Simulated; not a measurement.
# Simulated STM of CN on honeycomb SiC, top site, part 2 of 3

What would an STM show on CN on honeycomb SiC, top site at several biases?

Plane-wave DFT, PBE-D4, built-in PAW (the session's first sound run).

So far, work function, upper face (eV): step 2 (relaxing the slab) 6.71.

## (3) Band densities for the images

This step: plane-wave DFT, PBE-D4, built-in PAW; Tersoff-Hamann images.

In the Tersoff-Hamann model the current follows the density of the states between the Fermi level and the bias, at the tip's place. That density is a faint tail, so the mesh is dense, empty bands are added and converged tightly, and narrow windows give the spectrum.

input.yaml

```yaml
crystal:
  lattice:
    - [9.3, 0.0, 0.0]
    - [-4.65, 8.0540362552, 0.0]
    - [0.0, 0.0, 21.234799]
  atoms:
    - { symbol: Si, position: [0.1111111111, 0.2222222222, 0.4002863413] }
    - { symbol: Si, position: [0.1122636518, 0.5546355908, 0.3752809239] }
    - { symbol: Si, position: [0.1122636518, 0.8909613943, 0.3752809239] }
    - { symbol: C, position: [0.2220013618, 0.1113319716, 0.3784061289] }
    - { symbol: C, position: [0.2220013618, 0.4440027236, 0.3784061289] }
    - { symbol: C, position: [0.2217914814, 0.7775624074, 0.3713349701] }
    - { symbol: Si, position: [0.442371939, 0.2210696815, 0.3752809239] }
    - { symbol: Si, position: [0.442371939, 0.5546355908, 0.3752809239] }
    - { symbol: Si, position: [0.4444444444, 0.8888888889, 0.3716464225] }
    - { symbol: C, position: [0.555770926, 0.1115418519, 0.3713349701] }
    - { symbol: C, position: [0.5553315004, 0.4443324168, 0.3762531643] }
    - { symbol: C, position: [0.555770926, 0.7775624074, 0.3713349701] }
    - { symbol: Si, position: [0.7786977425, 0.2210696815, 0.3752809239] }
    - { symbol: Si, position: [0.7777777778, 0.5555555556, 0.3765309005] }
    - { symbol: Si, position: [0.7786977425, 0.8909613943, 0.3752809239] }
    - { symbol: C, position: [0.8893306098, 0.1113319716, 0.3784061289] }
    - { symbol: C, position: [0.8890009165, 0.4443324168, 0.3762531643] }
    - { symbol: C, position: [0.8890009165, 0.778001833, 0.3762531643] }
    - { symbol: C, position: [0.1111111111, 0.2222222222, 0.4887312472], spin: 1.0 }
    - { symbol: "N", position: [0.1111111111, 0.2222222222, 0.5436479077] }
magnetization:
  spin_polarized: true
kpoints:
  mp_grid: { grid: [12, 12, 1] }
hamiltonian:
  xc: pbe
  dispersion: d4
scf:
  occupations: { method: fermi_dirac, width: 0.05 }
  convergence: { dr2_threshold: 1.0e-09 }
  n_extra_bands: 30
efield:
  axis: 3
  dipole_correction: true
  ramp_position: 0.97
  ramp_width: 0.06
output:
  band_densities:
    - { e_range: [-0.8, 0] }
    - { e_range: [-2.0, 0] }
    - { e_range: [-3.0, 0] }
    - { e_range: [0, 0.8] }
    - { e_range: [0, 2.0] }
    - { e_range: [0, 3.0] }
    - { e_range: [-3.0, -2.8] }
    - { e_range: [-2.8, -2.6] }
    - { e_range: [-2.6, -2.4] }
    - { e_range: [-2.4, -2.2] }
    - { e_range: [-2.2, -2.0] }
    - { e_range: [-2.0, -1.8] }
    - { e_range: [-1.8, -1.6] }
    - { e_range: [-1.6, -1.4] }
    - { e_range: [-1.4, -1.2] }
    - { e_range: [-1.2, -1.0] }
    - { e_range: [-1.0, -0.8] }
    - { e_range: [-0.8, -0.6] }
    - { e_range: [-0.6, -0.4] }
    - { e_range: [-0.4, -0.2] }
    - { e_range: [-0.2, 0.0] }
    - { e_range: [0.0, 0.2] }
    - { e_range: [0.2, 0.4] }
    - { e_range: [0.4, 0.6] }
    - { e_range: [0.6, 0.8] }
    - { e_range: [0.8, 1.0] }
    - { e_range: [1.0, 1.2] }
    - { e_range: [1.2, 1.4] }
    - { e_range: [1.4, 1.6] }
    - { e_range: [1.6, 1.8] }
    - { e_range: [1.8, 2.0] }
    - { e_range: [2.0, 2.2] }
    - { e_range: [2.2, 2.4] }
    - { e_range: [2.4, 2.6] }
    - { e_range: [2.6, 2.8] }
    - { e_range: [2.8, 3.0] }
  band_residual_tolerance: 0.0001
  dos: { projected: true, e_range: [-5, 4] }
  write_potential: true
  write_density: true
  volumetric_format: npy
```

Run with:

```console
dft run input.yaml --threads 4 --pin off --max-ram 6144MiB --backend cpu --events-out ev --progress --plain --runs-dir out
```

Numbers of over 12 decimals in the logs are rounded to 6 here.

The log of the run:

```text
[...]
Crystal: 20 atoms, lattice volume = 1590.540 Å³
Basis set: ecut = 420 eV, 31151 PW (Γ)
Bands: 71, of which v1, the nominal top of the filled ones, is band 41 counted from 1 (40 counted from 0)
Symmetry: 6 space group operations
k-points: 19 of 144 (time reversal used)
[...]
Starting moments: Σ|m| = 1 μB on 1 of 20 sites
[...]
SCF iter   1: F=—  HF=-8635.459010 eV  |F-HF|=—  |Δ(HF+E_count)|=         —  Δρ=3.12e-2 (↑3.01e-2 ↓3.12e-2)  dr2=8.07e1  dr2_m=2.47e-1  M=0.070 μB ∫|m|=0.347 μB  β_m=0.30  ethr=3.10e-3  p=-0.000 e·Å  D=-5.72e-9 V/Å  ΔV_dip=0.00 eV  dr2_dipole=8.41e-2  V_vac-E_F(+/−)=9.64/9.64 eV  ⟨swp⟩=8.8  Hψ=15998  notcnv=0  defer=193
[...]
SCF iter  34: F=-8611.313729 eV  HF=-8611.313729 eV  |F-HF|=5.71e-10  |Δ(HF+E_count)|=   1.70e-9  Δρ=3.49e-8 (↑3.30e-8 ↓3.49e-8)  dr2=9.56e-11  dr2_m=1.84e-12  M=0.000 μB ∫|m|=0.000 μB  ethr=1.00e-12  p=-0.615 e·Å  D=-7.00e-2 V/Å  ΔV_dip=1.49 eV  dr2_dipole=1.35e-13  V_vac-E_F(+/−)=6.72/5.23 eV  ⟨swp⟩=11.7  Hψ=11491  notcnv=0
[...]
SCF 1 converged in 34 iterations: F = -8611.313729 eV  dr2 = 9.56e-11
[...]
at 2 of the mixer's solves, the last at iteration 28, it left a direction of its history that read negative out of its fit and stepped the other way along it
[...]
SCF converged after 34 iterations
Magnetization: 0.0002 μB (40.5001 up, 40.4999 down)
Absolute magnetization: 0.0002 μB (∫|ρ↑−ρ↓|, with the PAW one-centre terms)
[...]
Per-site moments (μB) at R_I (Å): [(5.439295536184163e-8, 0.761337), (-4.704324656270274e-7, 0.732649), (-4.7043246561623575e-7, 0.732649), (1.4290226864333822e-5, 0.732649), (1.429022686433427e-5, 0.732649), (7.29485002296677e-6, 0.739723), (-4.704324656385093e-7, 0.732649), (-4.704324656294839e-7, 0.732649), (-4.5154486196681345e-7, 0.739723), (7.294850022964699e-6, 0.739723), (1.3784217801131918e-5, 0.739035), (7. [...]
Free energy (F): -8611.313729 eV
[...]
Internal energy: -8611.250993 eV  (E = F + TS)
E sigma→0 (E₀):  -8611.282361 eV
Entropy (-TS):   -0.062737 eV (-3.137 meV/atom)
Fermi energy:    -4.115379 eV
Dipole field:    D = -0.069970 V/Å  (p = -0.615030 e·Å, saw-weighted, corrected)
Work function:   Φ+ = 6.7189 eV   Φ− = 5.2331 eV
[...]
--- Band table (eV; the first three rows and the last of 38) ---
  k-point 0 ↑: bands = [... 37 lower, -5.2760, -4.7840, -3.9584, -3.9584, -1.3954, -0.9301, -0.6720, -0.1088, ... 26 higher]
  k-point 1 ↑: bands = [... 37 lower, -5.2881, -4.7583, -3.9892, -3.9771, -1.3762, -0.9355, -0.6528, -0.2048, ... 26 higher]
  k-point 2 ↑: bands = [... 37 lower, -5.3169, -4.6976, -4.0775, -4.0287, -1.3211, -0.9608, -0.5973, -0.4492, ... 26 higher]
  k-point 18 ↓: bands = [... 37 lower, -5.0125, -4.5285, -4.4262, -4.2183, -1.4354, -1.3992, -0.8149, -0.1203, ... 26 higher]
--- Band densities, each state counted as filled ---
  window                                       electrons  max residual (eV)  cut levels
  e_range: [-0.8, 0]                 3.027778 + 3.027778             6.4e-6           0
  e_range: [-2, 0]                   7.972222 + 7.972222             6.4e-6           0
  e_range: [-3, 0]                 16.291667 + 16.291667             6.4e-6           0
  e_range: [0, 0.8]                  0.388889 + 0.388889             6.3e-6           0
  e_range: [0, 2]                    0.388889 + 0.388889             6.3e-6           0
  e_range: [0, 3]                    1.777778 + 1.777778             1.6e-5           0
  e_range: [-3, -2.8]                1.909722 + 1.909722             2.9e-6           0
  e_range: [-2.8, -2.6]              1.152778 + 1.152778             3.1e-6           0
  e_range: [-2.6, -2.4]              1.604167 + 1.604167             3.5e-6           0
  e_range: [-2.4, -2.2]              1.937500 + 1.937500             3.2e-6           0
  e_range: [-2.2, -2]                1.715278 + 1.715278             2.7e-6           0
  e_range: [-2, -1.8]                0.937500 + 0.937500             3.3e-6           0
  e_range: [-1.8, -1.6]              1.097222 + 1.097222             3.1e-6           0
  e_range: [-1.6, -1.4]              1.187500 + 1.187500             2.8e-6           0
  e_range: [-1.4, -1.2]              0.430556 + 0.430556             2.6e-6           0
  e_range: [-1.2, -1]                0.777778 + 0.777778             2.6e-6           0
  e_range: [-1, -0.8]                0.513889 + 0.513889             2.8e-6           0
  e_range: [-0.8, -0.6]              0.506944 + 0.506944             2.7e-6           0
  e_range: [-0.6, -0.4]              1.055556 + 1.055556             3.0e-6           0
  e_range: [-0.4, -0.2]              0.472222 + 0.472222             2.3e-6           0
  e_range: [-0.2, 0]                 0.993056 + 0.993056             6.4e-6           0
  e_range: [0, 0.2]                  0.388889 + 0.388889             6.3e-6           0
  e_range: [0.2, 0.4]                0.000000 + 0.000000                  -           0
  e_range: [0.4, 0.6]                0.000000 + 0.000000                  -           0
  e_range: [0.6, 0.8]                0.000000 + 0.000000                  -           0
  e_range: [0.8, 1]                  0.000000 + 0.000000                  -           0
  e_range: [1, 1.2]                  0.000000 + 0.000000                  -           0
  e_range: [1.2, 1.4]                0.000000 + 0.000000                  -           0
  e_range: [1.4, 1.6]                0.000000 + 0.000000                  -           0
  e_range: [1.6, 1.8]                0.000000 + 0.000000                  -           0
  e_range: [1.8, 2]                  0.000000 + 0.000000                  -           0
  e_range: [2, 2.2]                  0.000000 + 0.000000                  -           0
  e_range: [2.2, 2.4]                0.000000 + 0.000000                  -           0
  e_range: [2.4, 2.6]                0.000000 + 0.000000                  -           0
  e_range: [2.6, 2.8]                0.638889 + 0.638889             1.4e-5           0
  e_range: [2.8, 3]                  0.750000 + 0.750000             1.6e-5           0
```

It took 8 min on 4 threads of Arm Neoverse V1, shared host; peak memory 5.9 GiB.

This step gave:

* energy at zero smearing: -8611.2824 eV
* work function, upper face: 6.719 eV
* work function, lower face: 5.233 eV
* dipole along the normal: -0.6150 e·Å
* decay constant at -0.8 V: 1.476 Å⁻¹
* decay constant at -2 V: 1.553 Å⁻¹
* decay constant at -3 V: 1.645 Å⁻¹
* decay constant at +0.8 V: 1.468 Å⁻¹
* decay constant at +2 V: 1.468 Å⁻¹
* decay constant at +3 V: 1.237 Å⁻¹
* step between the vacuum levels: 1.486 eV

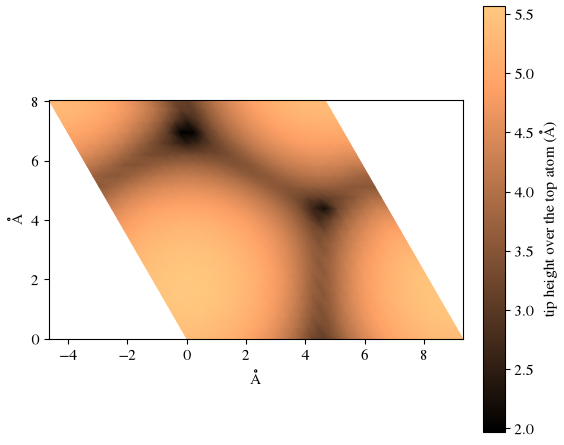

Tip height over the top atom over a1 and a2. Constant current at the density 4.552e-11 e/Å^3, sample bias +0.8 V. The cell is repeated, with its origin at the lower left corner.

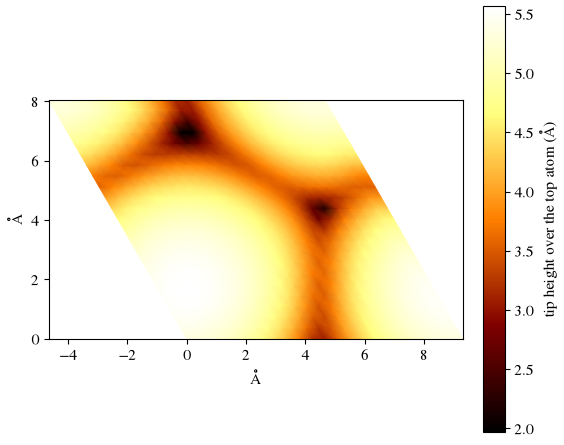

Tip height over the top atom over a1 and a2. Constant current at the density 4.552e-11 e/Å^3, sample bias +0.8 V, tip polarisation 0.4 along the up spin. The cell is repeated, with its origin at the lower left corner.

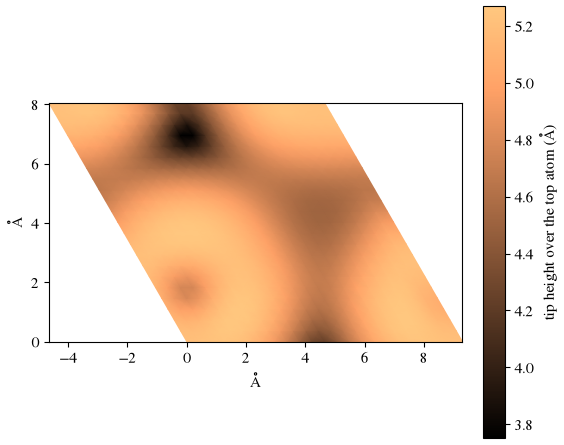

Tip height over the top atom over a1 and a2. Constant current at the density 1.082e-09 e/Å^3, sample bias +3 V. The cell is repeated, with its origin at the lower left corner.

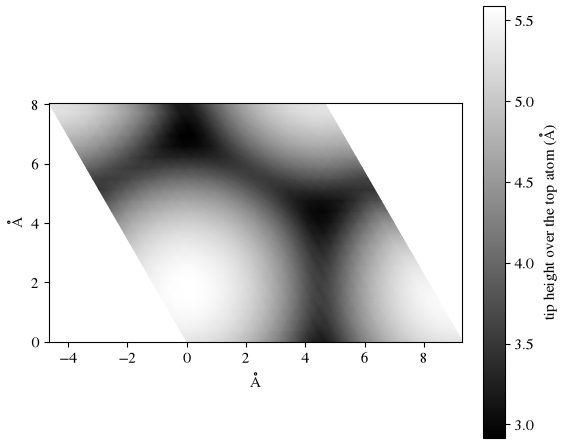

Tip height over the top atom over a1 and a2. Constant current at the density 9.175e-09 e/Å^3, sample bias -3 V, tip polarisation 0.4 along the up spin. The cell is repeated, with its origin at the lower left corner.

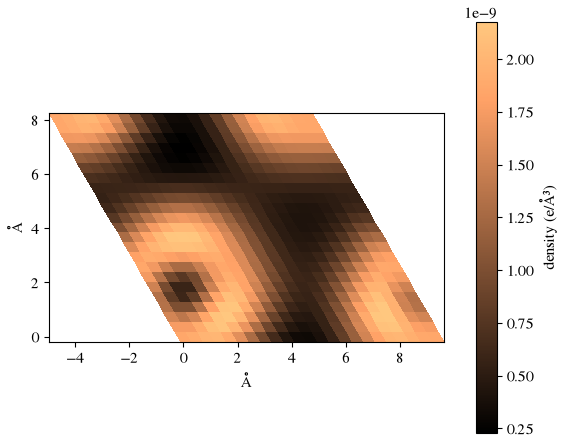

Density over a1 and a2. Constant height 5 Å over the top atom, sample bias +3 V, tip polarisation 0.4 along the up spin. The cell is repeated, with its origin at the lower left corner.

The local density of states 4 A over the top atom by energy, zero at the Fermi level; values in e/(Å³ eV):

| energy (eV) | mean over the cell | over N (atom 20) | over C (atom 19) |
| --- | --- | --- | --- |
| -2.90 | 5.0e-8 | 4.8e-7 | 4.8e-7 |
| -2.30 | 4.4e-7 | 4.4e-6 | 4.4e-6 |
| -1.70 | 6.0e-8 | 5.8e-7 | 5.8e-7 |
| -0.90 | 4.2e-9 | 3.8e-8 | 3.8e-8 |
| -0.30 | 6.0e-9 | 3.9e-8 | 3.9e-8 |
| -0.10 | 4.2e-8 | 3.8e-7 | 3.8e-7 |
| 0.30 | 0 | 0 | 0 |
| 0.90 | 0 | 0 | 0 |
| 1.70 | 0 | 0 | 0 |
| 2.30 | 0 | 0 | 0 |
| 2.90 | 3.1e-8 | 1.1e-8 | 1.1e-8 |

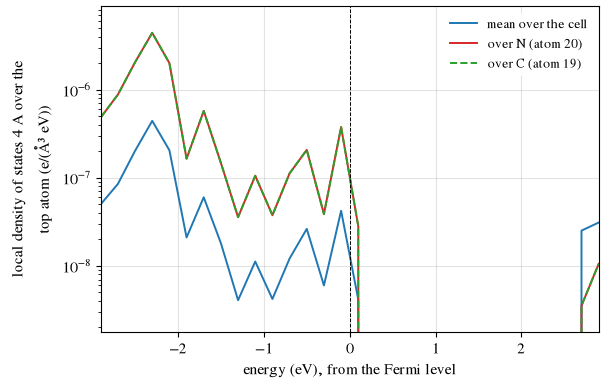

Local density of states 4 A over the top atom against energy.

The spin polarisation of the vacuum states at 4 A by energy, zero at the Fermi level:

| energy (eV) | mean over the cell | over N (atom 20) | over C (atom 19) |
| --- | --- | --- | --- |
| -2.90 | -1.8e-5 | -1.8e-5 | -1.8e-5 |
| -2.50 | -1.9e-5 | -2.0e-5 | -2.0e-5 |
| -2.10 | 2.0e-5 | 2.2e-5 | 2.2e-5 |
| -1.50 | -2.0e-6 | -2.9e-6 | -2.9e-6 |
| -1.10 | 1.4e-6 | 3.7e-6 | 3.7e-6 |
| -0.70 | 8.2e-6 | 9.6e-6 | 9.6e-6 |
| -0.30 | 1.8e-5 | 3.3e-5 | 3.3e-5 |
| -0.10 | -7.2e-7 | 1.5e-6 | 1.5e-6 |
| 0.30 | - | - | - |
| 0.70 | - | - | - |
| 1.10 | - | - | - |
| 1.50 | - | - | - |
| 2.10 | - | - | - |
| 2.50 | - | - | - |
| 2.90 | 1.6e-5 | 5.2e-5 | 5.2e-5 |

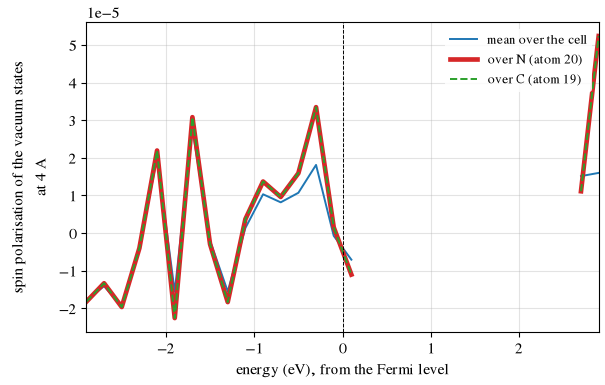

Spin polarisation of the vacuum states at 4 A, plotted against energy.

States from 0 to 3 eV. Table of planar mean of the window's density by height over the top atom:

| height over the top atom (Å) | planar mean of the window's density (e/Å³) |
| --- | --- |
| 1.50 | 9.4e-6 |
| 1.75 | 4.5e-6 |
| 2.00 | 2.2e-6 |
| 2.25 | 1.1e-6 |
| 2.50 | 5.7e-7 |
| 2.75 | 2.9e-7 |
| 3.00 | 1.5e-7 |
| 3.25 | 8.0e-8 |
| 3.50 | 4.2e-8 |
| 3.75 | 2.2e-8 |
| 4.00 | 1.2e-8 |
| 4.25 | 6.5e-9 |
| 4.50 | 3.6e-9 |
| 4.75 | 2.0e-9 |
| 5.00 | 1.1e-9 |
| 5.25 | 6.0e-10 |
| 5.50 | 3.3e-10 |
| 5.75 | 1.9e-10 |
| 6.00 | 1.0e-10 |
| 6.25 | 5.7e-11 |
| 6.50 | 3.1e-11 |
| 6.75 | 1.6e-11 |
| 7.00 | 8.2e-12 |
| 7.25 | 3.9e-12 |

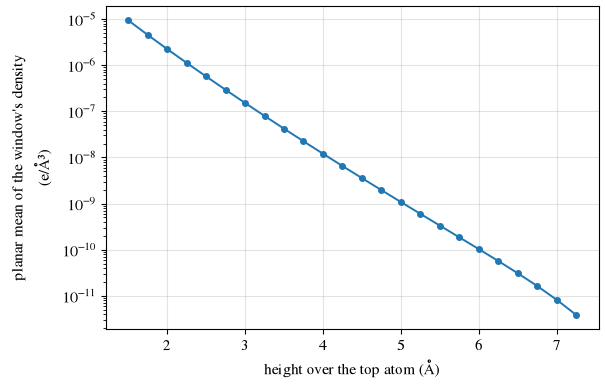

Planar mean of the window's density, plotted against height over the top atom.

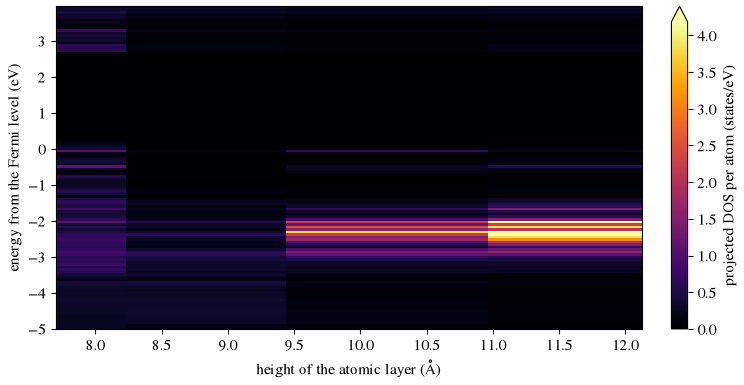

Projected DOS per atom over height of the atomic layer and energy from the Fermi level. Layers: Si8C9 Si C N from below.

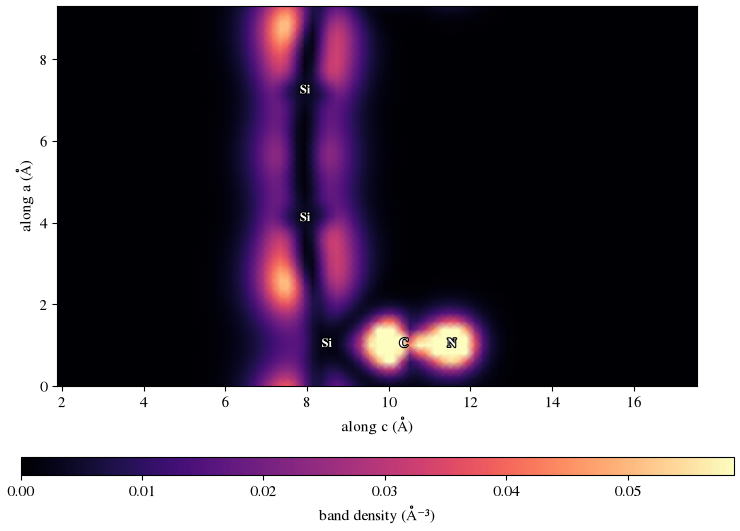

Band density in the ca plane at fractional y = 0.221, with atoms of Si and C and N within 0.2 Å of it. The far vacuum is left out of the map.

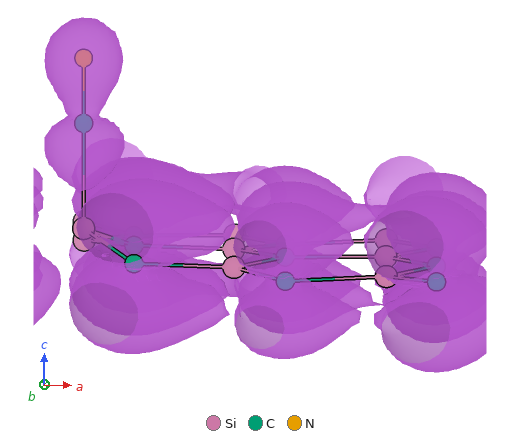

Surface of band density = 0.021 Å⁻³, which holds about 70 % of the integral of its size.

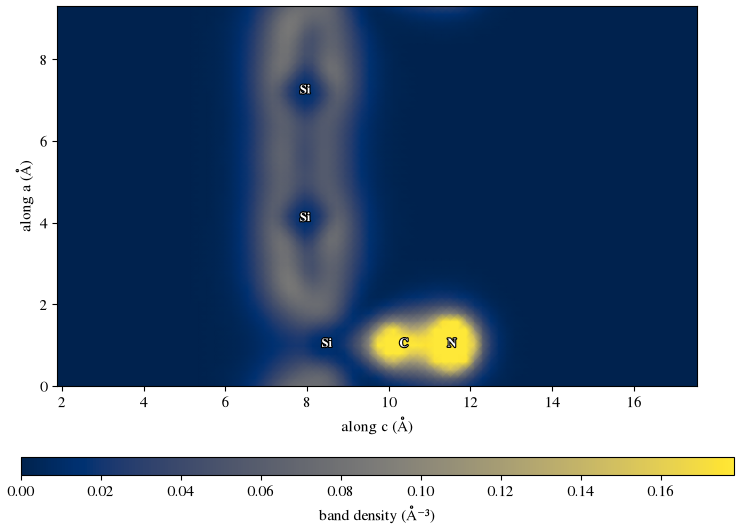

Band density in the ca plane at fractional y = 0.221, with atoms of Si and C and N within 0.2 Å of it. The far vacuum is left out of the map.

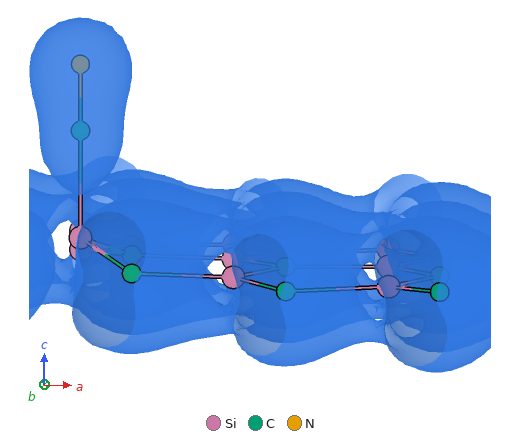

Surface of band density = 0.054 Å⁻³, which holds about 70 % of the integral of its size.

(Part 2 of 3 ends here.)

[Logs are printed without paths, hosts, clocks, repeated set-up lines and the standing remarks that a program may print on its own settings, such as how far it seeks lower states.]

[Hosts, paths, dates, database ids (printed as entryN), source tags and the programs' standing remarks are cut or masked in the printed files.]
